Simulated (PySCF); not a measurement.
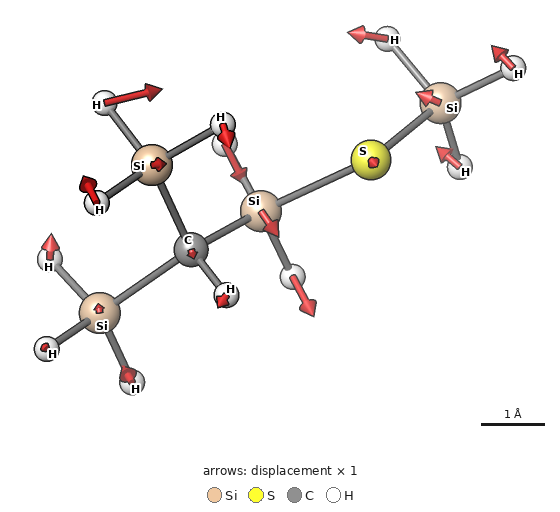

This is a relaxation of CH$_{12}$SSi$_{4}$. The starting structure is drawn; red arrows show the displacements, at their true length. The two geometries are superimposed by the best rigid fit.

A ball-and-stick model, seen from a free direction.

The start comes from GFN2-xTB. Its atoms were then displaced at random by about 0.01 Å.

Computed with PBE0-D3(BJ)/def2-SVP geometry optimisation, gas phase (PySCF). 

Atoms of which element are displaced furthest, and by how much?

Answer. Hydrogen: up to 1.00 Å, against 0.55 Å for silicon.

What did the optimiser do to the structure, and how much energy did it gain?

Answer. Over 22 geometry steps the energy falls by 0.288 eV. An H atom moves most after the best rigid fit: 1.00 Å. By element the largest moves are H 1.00 Å, Si 0.55 Å, S 0.22 Å, C 0.18 Å. Among the contacts that change: H–Si 1.438 → 1.494 Å, C–Si 1.938 → 1.889 Å, H–Si 1.456 → 1.497 Å, C–Si 1.852 → 1.871 Å. Bond angles that change, for instance: Si–S–Si 103.4° → 97.9°, S–Si–H 105.4° → 110.1°, H–Si–H 114.4° → 109.8°. Among other motions, groups turn about S–Si by about 25°.

The PBE0-D3(BJ)/def2-SVP geometry optimisation behind this (18 atoms in its input) needed 5.6 min of wall time on one thread of Arm Neoverse V1, with a peak memory of 0.71 GiB. The host was shared with other jobs.
